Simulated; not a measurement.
# Bi₂Te₂Se quintuple layer bilayer: electron bands

Bi₂Te₂Se quintuple layer bilayer; a = 4.281 Å in the plane. The plot shows bands computed with PBE (a plane-wave cutoff of 420 eV and 12 × 12 × 1 k-points). Zero is the top of the valence band.

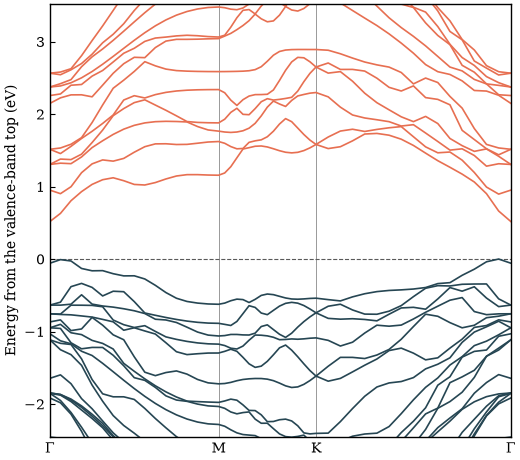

## Exercises

1. Where on the path does the valence band peak?
2. Where is the bottom of the conduction band?
3. Is the gap on this path direct, and how large is it?

## Answers

1. Between Γ and K (about 6 % of the way from Γ). Another maximum, between Γ and M (about 6 % of the way from Γ), lies only 8 meV lower.
2. At Γ.
3. Indirect, 0.52 eV; the smallest vertical gap is 0.58 eV.

Spin–orbit coupling is left out.

Cost of the run (SCF, bands and DOS, PBE-D4, Bi2Te2Se, 10 atoms, k-mesh 12×12×1, cutoff 420 eV): 1.7 min of wall time on 4 threads of Intel Xeon Platinum 8488C (Sapphire Rapids), shared host.
